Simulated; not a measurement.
# TaGeI: what a guessed cell relaxes into, part 2 of 2

Aim: relax a trial structure of TaGeI and see where it ends.

DFT PBE, scalar-relativistic, plane waves, PAW.

### Step 4. Full relaxation

The end of the coarse run is made exact in the group found at a tolerance of 0.06 Å and reduced to its primitive cell.

Contents of input.yaml:

```yaml
crystal:
  lattice:
    - [4.056126375, 0.0, 0.0]
    - [0.0, 4.056126375, 0.0]
    - [0.0, 0.0, 5.2759165477]
  atoms:
    - { symbol: Ta, position: [0.0, 0.0, 0.0] }
    - { symbol: Ge, position: [0.5, 0.5, 0.5] }
    - { symbol: I, position: [0.0, 0.0, 0.5] }
basis:
  ecutwfc: 420
kpoints:
  mp_grid: { grid: [12, 12, 10] }
hamiltonian:
  xc: pbe
scf:
  occupations: { method: gaussian, width: 0.1 }
output:
  forces: true
  stress: true
  eigenvalues: true
  write_density: true
  write_potential: true
  elf: true
  volumetric_format: npy
relax:
  adjacent_minimum: "off"
  f_tol: 0.01
  max_steps: 80
  cell: { stress_tol: 0.05 }
```

Launch:

```
dft run input.yaml --threads 1 --pin off --max-ram 2048MiB --backend cpu --events-out ev --progress --plain --runs-dir out
```

Standard output, cut to the lines that bear on the results:

```text
Warning: RAYON_NUM_THREADS=1 ignored (pool sized by the plan → 1); use --threads N
[...]
Pseudopotentials: kind: paw
Pseudopotential: Ta, paw, valence charge 13, recommended cutoff 420 eV (normal), Ta.paw
Pseudopotential: Ge, paw, valence charge 14, recommended cutoff 420 eV (normal), Ge.paw
Pseudopotential: I, paw, valence charge 17, recommended cutoff 420 eV (normal), I.paw
Functional definition: PBE
[...]
Crystal: 3 atoms, lattice volume = 86.800 Å³
[...]
  F+E_penalty+E_count = -21734.28827194 eV   max|allowed force component| = 2.090e-29 eV/Å   (the final SCF, on the basis selected at the relaxed cell)
  cell:  # Å, volume = 86.7157 Å³
    - [4.059986805059736, -3.3081074786598163e-35, 0.0]
    - [-3.3081074786598163e-35, 4.059986805059736, 0.0]
    - [0.0, 0.0, 5.260759160782664]
  atoms:
    - { symbol: Ta, position: [-9.660237725558929e-38, 1.970688496014021e-37, 0.0] }
    - { symbol: Ge, position: [0.49999999999999994, 0.49999999999999994, 0.5] }
    - { symbol: I, position: [-1.487676609736075e-36, -5.796142635335359e-38, 0.5] }
```

Run time: 89 s. Hardware: 1 thread of Intel Xeon Platinum 8375C at 2.90GHz (Ice Lake), shared host; peak memory 0.67 GiB.

Step by step:

```
step  energy from step 1 (eV/cell)  largest force component (eV/Å)  pressure (GPa)  volume (Å³)
   1                        0.0000                          0.0000           -0.16        86.80
   2                       -0.0003                          0.0000            0.16        86.48
   3                       -0.0004                          0.0000           -0.01        86.72
   4                       -0.0004                          0.0000           -0.01        86.72
```

Step 1 is the start. Step 4 repeats the geometry before it on a plane-wave basis chosen anew for that cell, so its energy need not be comparable with the rows above.

|  | before | after | change |
| --- | --- | --- | --- |
| a (Å) | 4.056 | 4.060 | +0.1 % |
| b (Å) | 4.056 | 4.060 | +0.1 % |
| c (Å) | 5.276 | 5.261 | -0.3 % |
| volume (Å³/atom) | 28.93 | 28.91 | -0.1 % |
| shortest distance (Å) | 2.638 | 2.630 | -0.3 % |
| space group (0.01 Å) | P4/mmm | P4/mmm | same |

The run keeps the 16 symmetry operations of the start, so it could not have lowered the symmetry.

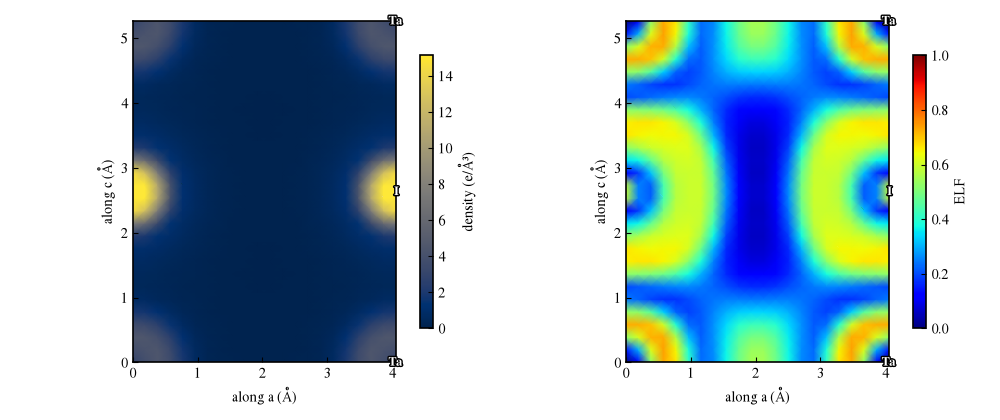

Density (left) and ELF (right) in a lattice plane of the grid's cell (edges 4.06 and 5.26 Å, at 0.000 of the third edge), which holds Ta and I. Only atoms in the plane are labelled; the density scale stops at 15.14 e/Å³. Both are smooth fields of the valence electrons: close to the nuclei they are not physical.

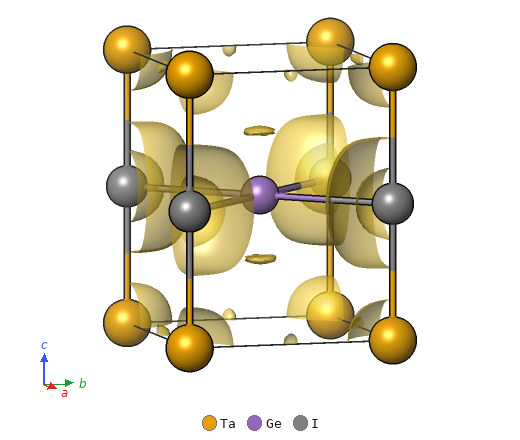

Surface of ELF = 0.54, drawn in one cell.

The highest ELF values outside the cores: 0.67 on the I–Ta line, 1.1 Å from I; 0.60 in the shell around I, 1.1 Å from I; 0.56 beside Ge, off the lines to its neighbours, 1.3 Å from Ge.

### Step 5. Summary of results

This closing draws on all 2 parts. Changes of volume or cell count from the first structure of part 1.

| quantity | value |
| --- | --- |
| symmetry at the end (tolerance 0.05 Å) | space group P4/mmm (No. 123) |
| conventional cell | a = 4.060 Å, b = 4.060 Å, c = 5.261 Å, α = 90.00°, β = 90.00°, γ = 90.00° |
| volume | 28.91 Å³/atom |
| energy over the elements | +1.95 eV/atom |
| gap on the mesh | none (metal) |

**Reading.** The space group P4/mmm (No. 123) is kept, and the volume per atom shrinks by 7.5 % from the first guess. With a positive formation energy it can't be a ground state. No finished test with a distortion of lower symmetry is shown, so the end may be a saddle point. The runs treat I, Ta without spin-orbit coupling.
